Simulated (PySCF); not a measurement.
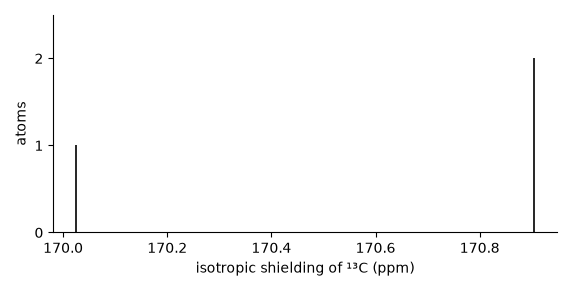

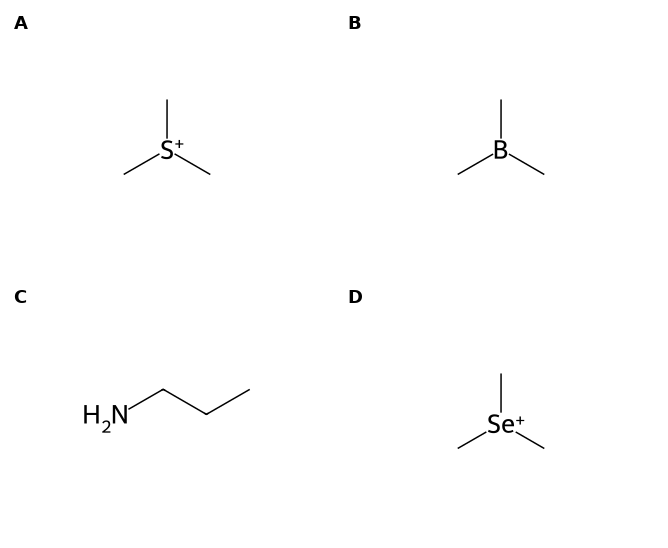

The sticks are computed shieldings of one of the molecules, for one fixed geometry (GFN2-xTB) with near-equal lines merged to their mean. Low shielding means a high chemical shift. Method: GIAO PBE0/pcSseg-1 NMR shielding, non-relativistic, gas phase (PySCF 2.14.0).

Which molecule gives this pattern?

B, `CB(C)C`. Its 3 C atoms give lines at 170.0, 170.9 (2 atoms) ppm.

The geometry is semi-empirical. Around B such bond lengths and angles can be off by a tenth of an ångström or more and by several degrees, and values that hang on the shape move with them.

Timing: 4 timed runs behind this (PBE0/pcSseg-1 NMR shielding; inputs of 13 atoms) took 7.6 to 13 s of wall time each, on one thread (processor not recorded).
